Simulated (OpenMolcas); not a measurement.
# Single-point calculation of NH3 (charge +1)

The run: single-point calculation of NH3, charge +1, multiplicity 2, SMILES [NH3+]. Method and program: HF/3-21G, UHF (OpenMolcas 26.06).

A bond length was changed on purpose from its optimised value.

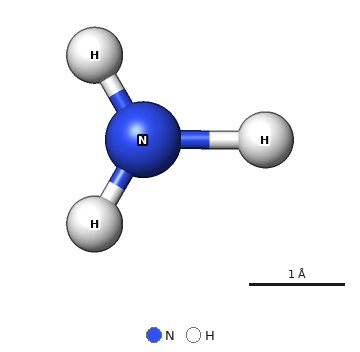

**Figure 1.** The structure (ball-and-stick view, seen on its broad side).

## Input
```
&GATEWAY
  BasLib=$CurrDir
  Coord
  4
  angstrom
  N       -0.120980      -0.120795       0.191878
  H        0.389580      -0.358725       1.051508
  H       -1.116580      -0.359495       0.102398
  H        0.484620       0.479080      -0.769160
  Basis=3-21G
  Group=NoSym

&SEWARD

&SCF
  UHF
  Charge=1
  Spin=2
  Scramble=0.25
  PrOrbitals=1 1
```

Run on 1 thread of Intel Xeon @ 2.50GHz (Skylake/Cascade Lake), 12 GiB of memory available, shared host.

Launched with:
```bash
export MOLCAS_MEM=1860
pymolcas step1.inp > step1.log
```

## Log
```
--- Start Module: gateway ---

                                              &GATEWAY

                       available to each process: 1.9 GB of memory, 1 thread

 Basis Set     1 Label: N.3-21G
 Basis set is read from library:.
 basistype.tbl is not found

 Basis Set     2 Label: H.3-21G
 Basis set is read from library:.
 basistype.tbl is not found

++    Symmetry information:
      ---------------------

                    Character Table for C1

                             E
                    a        1  x, y, xy, Rz, z, xz, Ry, yz, Rx, I
--

++    Basis set information:
      ----------------------

      Basis set label: N.3-21G.........

      Electronic valence basis set:
      ------------------
      Associated Effective Charge   7.000000 au
      Associated Actual Charge      7.000000 au
      Nuclear Model: Point charge

      Shell  nPrim  nBasis  Cartesian Spherical Contaminant
         s       6       3        X
         p       3       2        X

      Basis set label: H.3-21G.........

      Electronic valence basis set:
      ------------------
      Associated Effective Charge   1.000000 au
      Associated Actual Charge      1.000000 au
      Nuclear Model: Point charge

      Shell  nPrim  nBasis  Cartesian Spherical Contaminant
         s       3       2        X
--

++    Molecular structure info:
      -------------------------

                    ************************************************
                    **** Cartesian Coordinates / bohr, angstrom ****
                    ************************************************

     Center  Label                x              y              z                     x              y              z
        1      N1              -0.228619      -0.228269       0.362597             -0.120980      -0.120795       0.191878
        2      H2               0.736200      -0.677892       1.987062              0.389580      -0.358725       1.051508
        3      H3              -2.110030      -0.679347       0.193504             -1.116580      -0.359495       0.102398
        4      H4               0.915799       0.905330      -1.453502              0.484620       0.479080      -0.769160

                    ***************************************
                    *    InterNuclear Distances / bohr    *
                    ***************************************

               1 N1            2 H2            3 H3            4 H4
    1 N1       0.000000
    2 H2       1.942144        0.000000
    3 H3       1.942105        3.364205        0.000000
    4 H4       2.427541        3.791613        3.792028        0.000000

                    *******************************************
                    *    InterNuclear Distances / angstrom    *
                    *******************************************

               1 N1            2 H2            3 H3            4 H4
    1 N1       0.000000
    2 H2       1.027738        0.000000
    3 H3       1.027718        1.780261        0.000000
    4 H4       1.284599        2.006435        2.006655        0.000000

                    **************************************
                    *    Valence Bond Angles / degree    *
                    **************************************
                          Atom centers                 Phi
                      2 H2       1 N1       3 H3       120.02
                      2 H2       1 N1       4 H4       119.98
                      3 H3       1 N1       4 H4       120.00
--

            Nuclear Potential Energy             10.91687565 au

--- Stop Module: gateway /rc=_RC_ALL_IS_WELL_ ---

--- Start Module: seward ---

                                              &SEWARD

                       available to each process: 1.9 GB of memory, 1 thread

               SEWARD will generate:
                  Multipole Moment integrals up to order  2
                  Kinetic Energy integrals
                  Nuclear Attraction integrals (point charge)
                  One-Electron Hamiltonian integrals
                  Velocity integrals
                  Orbital angular momentum around ( -0.2151  -0.2145   0.3412 )
                  Velocity quadrupole around ( -0.2151  -0.2145   0.3412 )
                  Two-Electron Repulsion integrals

                   Integrals are discarded if absolute value <: 1.00E-14
                   Integral cutoff threshold is set to       <: 1.00E-16

            Nuclear Potential Energy             10.91687565 au

      Basis set specifications :
      Symmetry species         a
      Basis functions           15

--- Stop Module: seward /rc=_RC_ALL_IS_WELL_ ---
--- Module seward spent 1 second ---

--- Start Module: scf ---

                                                &SCF

                       available to each process: 1.9 GB of memory, 1 thread

++    Input section:
      --------------

      Header of the integral files:

      Cartesian coordinates in angstrom:
      -----------------------------------------------------
      No.  Label        X            Y            Z
      -----------------------------------------------------
       1   N1        -0.12098000  -0.12079500   0.19187800
       2   H2         0.38958000  -0.35872500   1.05150800
       3   H3        -1.11658000  -0.35949500   0.10239800
       4   H4         0.48462000   0.47908000  -0.76916000
      -----------------------------------------------------
      Nuclear repulsion energy =   10.91687565
--

++    Orbital specifications:
      -----------------------

      Symmetry species               1
                                     a
      Frozen orbitals                0
      Start temperature = 0.500
      End temperature   = 0.010
      Temperature Factor= 0.460
      Deleted orbitals               0
      Total number of orbitals      15
      Number of basis functions     15
--

      Molecular charge                           1.000

++    Optimization specifications:
      ----------------------------

      SCF Algorithm: Conventional USCF
      D(i)-D(i-1) density differences are used
      Number of density matrices in core                 5
      Maximum number of NDDO SCF iterations            400
      Maximum number of HF SCF iterations              400
      Threshold for SCF energy change             1.00E-09
      Threshold for density matrix                1.00E-04
      Threshold for Fock matrix                   1.50E-04
      Threshold for linear dependence             1.00E-09
      Threshold at which DIIS is turned on        1.50E-01
      Maximum depth in the DIIS procedure                5
      Maximum depth in the BFGS Hessian update          30
      Threshold at which QNR/C2DIIS is turned on  7.50E-02
      Threshold for Norm(delta) (QNR/C2DIIS)      1.00E-03
      All orbitals punched on: UHFORB
--

      Input vectors read from INPORB
      Orbital file label: *Guess orbitals
      Start orbitals are scrambled in order to introduce symmetry breaking

++ Convergence information
                               UHF SCF        iterations: Energy and convergence statistics

Iter     Tot. SCF        One-elec.       Two-elec.     Energy      Max Dij or  Max Fij      DNorm      TNorm      AccCon     Time
         Energy          Energy          Energy        Change      Delta Norm                                                in Sec.
   1   -53.056492998   -89.736592782    25.763224135   0.00E+00    2.32E-01*   3.60E+00*    3.71E+00   2.33E+01   None         0.
   2   -54.055325683   -91.237324887    26.265123555  -9.99E-01*   2.87E-01*   3.41E-01*    3.48E+00   2.36E+01   EDIIS        0.
   3   -55.155077893   -93.518569434    27.446615892  -1.10E+00*   1.54E-01*   7.63E-02*    2.85E+00   2.40E+01   EDIIS        0.
   4   -55.513889747   -93.076313826    26.645548430  -3.59E-01*   1.01E-01*   6.72E-02*    9.87E-01   2.38E+01   EDIIS        0.
   5   -55.536811701   -93.346598057    26.892910706  -2.29E-02*   7.28E-02*   2.70E-02*    2.45E-01   2.39E+01   EDIIS        0.
   6   -55.540330213   -93.235448881    26.778243019  -3.52E-03*   4.79E-02*   1.75E-02*    1.08E-01   2.38E+01   EDIIS        0.

       Fermi aufbau procedure completed!
      nOcc(alpha)=    5
      nOcc(beta) =    4

   7   -55.541586824   -93.277455087    26.818992614  -1.26E-03*   1.35E-02*   2.74E-02*    5.72E-02   2.38E+01   c2DIIS       0.
   8   -55.542441528   -93.236733345    26.777416167  -8.55E-04*   1.44E-02*   3.31E-03*    3.01E-02   2.38E+01   QNRc2DIIS    0.
   9   -55.542505038   -93.272543522    26.813162835  -6.35E-05*   1.31E-02*   2.32E-03*    1.38E-02   2.38E+01   QNRc2DIIS    0.
  10   -55.542538031   -93.269451167    26.810037487  -3.30E-05*   1.25E-02*   1.09E-03*    1.18E-02   2.38E+01   QNRc2DIIS    0.
  11   -55.542550218   -93.261354265    26.801928398  -1.22E-05*   9.15E-04    2.21E-04*    1.13E-02   2.38E+01   QNRc2DIIS    0.
  12   -55.542550543   -93.261015154    26.801588961  -3.25E-07*   2.37E-03*   1.52E-04*    1.09E-03   2.38E+01   QNRc2DIIS    0.
  13   -55.542550937   -93.261049602    26.801623016  -3.94E-07*   1.50E-04    1.82E-05     2.69E-03   2.38E+01   QNRc2DIIS    0.
  14   -55.542550940   -93.261012614    26.801586024  -3.35E-09*   5.73E-05    7.00E-06     1.47E-04   2.38E+01   QNRc2DIIS    0.
  15   -55.542550941   -93.261011186    26.801584595  -7.19E-10    2.82E-05    2.07E-06     7.39E-05   2.38E+01   QNRc2DIIS    0.

       Convergence after  15 Iterations
--

 *****************************************************************************************************************************
 *                                             SCF/KS-DFT Program, Final results                                             *
 *                                                       Final Results                                                       *
 *****************************************************************************************************************************

::    Total SCF energy                                -55.5425509411
      One-electron energy                             -93.2610111856
      Two-electron energy                              26.8015845948
      Nuclear repulsion energy                         10.9168756496
      Kinetic energy (interpolated)                    54.9911208052
      Virial theorem                                    1.0100276213
      Total spin, S(S+1)                                0.7701831455
      Total spin, S                                     0.5100411603
      Max non-diagonal density matrix element           0.0000114498
      Max non-diagonal Fock matrix element              0.0000040604

      All orbitals with orbital energies smaller than  E(LUMO)+0.5 are printed

++    Molecular orbitals:
      -------------------

      Title: UHF orbitals (alpha)

      Molecular orbitals for symmetry species 1: a

          Orbital            1         2         3         4         5         6         7         8
          Energy          -15.9396   -1.5463   -1.0442   -0.9756   -0.9035   -0.1203    0.0030    0.0532
          Occ. No.          1.0000    1.0000    1.0000    1.0000    1.0000    0.0000    0.0000    0.0000

--

      All orbitals with orbital energies smaller than  E(LUMO)+0.5 are printed

++    Molecular orbitals:
      -------------------

      Title: UHF orbitals (beta)

      Molecular orbitals for symmetry species 1: a

          Orbital            1         2         3         4         5         6         7         8
          Energy          -15.9017   -1.4012   -1.0106   -0.9352   -0.2019   -0.1030    0.0195    0.0672
          Occ. No.          1.0000    1.0000    1.0000    1.0000    0.0000    0.0000    0.0000    0.0000

--

++    Molecular charges:
      ------------------

      Mulliken charges per centre and basis function type
      ---------------------------------------------------

                            N1                      H2                      H3                      H4
                     alpha        beta       alpha        beta       alpha        beta       alpha        beta
      1s           1.9097      1.8080      0.2197      0.2938      0.2197      0.2938      0.1894      0.3090
      2px          0.7394      0.6088      0.0000      0.0000      0.0000      0.0000      0.0000      0.0000
      2pz          0.7770      0.5465      0.0000      0.0000      0.0000      0.0000      0.0000      0.0000
      2py          0.9451      0.1401      0.0000      0.0000      0.0000      0.0000      0.0000      0.0000
      Total        4.3712      3.1034      0.2197      0.2938      0.2197      0.2938      0.1894      0.3090
      Total              7.4746                  0.5136                  0.5135                  0.4984

      Charge           -0.4746                  0.4864                  0.4865                  0.5016

      Total electronic charge=    9.000000

      Total            charge=    1.000000
--

++    Molecular orbitals:
      -------------------

      Title: Natural orbitals

      Molecular orbitals for symmetry species 1: a

          Orbital            1         2         3         4         5         6         7         8         9        10
          Energy          -15.9158   -1.0265   -1.3364   -1.0923   -0.5384   -0.0109    0.2529    0.2791    2.0258    0.6118
          Occ. No.          2.0000    1.9986    1.9980    1.9935    1.0000    0.0065    0.0020    0.0014    0.0000    0.0000

          Orbital           11        12        13        14        15
          Energy            0.7617    0.7580    1.1179    0.9887    1.1320
          Occ. No.          0.0000    0.0000    0.0000    0.0000    0.0000

--

++    Molecular properties:
      ---------------------

      Charge (e):
                      =    1.0000
      Dipole Moment (debye):
      Origin of the operator (angstrom)=   -0.1138   -0.1135    0.1806
                   X=  2.8012E-01               Y=  2.8336E-01               Z= -4.4392E-01           Total=  5.9651E-01
      Center of Charge (angstrom)
                     X=   -0.05552359               Y=   -0.05450583               Z=    0.08815746
      Quadrupole Moment (debye*angstrom):
      Origin of the operator (angstrom)=   -0.1138   -0.1135    0.1806
                  XX= -3.0697E+00              XY=  1.0625E+00              XZ= -2.7341E-01              YY= -5.3633E+00
                  YZ= -1.6835E+00              ZZ= -2.8080E+00
      In traceless form (debye*angstrom)
                  XX=  1.0160E+00              XY=  1.5937E+00              XZ= -4.1012E-01              YY= -2.4245E+00
                  YZ= -2.5253E+00              ZZ=  1.4085E+00
--

--- Stop Module: scf /rc=_RC_ALL_IS_WELL_ ---
--- Module scf spent 1 second ---

.##################.
.# Happy landing! #.
.##################.

    Timing: Wall=3.70 User=2.96 System=0.70
```

## Key numbers

```json
{"quantity": "outcome", "value": "converged"}
{"quantity": "total energy", "value": "−55.542551 hartree"}
{"quantity": "basis functions", "value": "15"}
{"quantity": "⟨S²⟩", "value": "0.770"}
{"quantity": "wall time", "value": "4.2 s"}
{"quantity": "peak memory", "value": "0.37 GiB"}
```
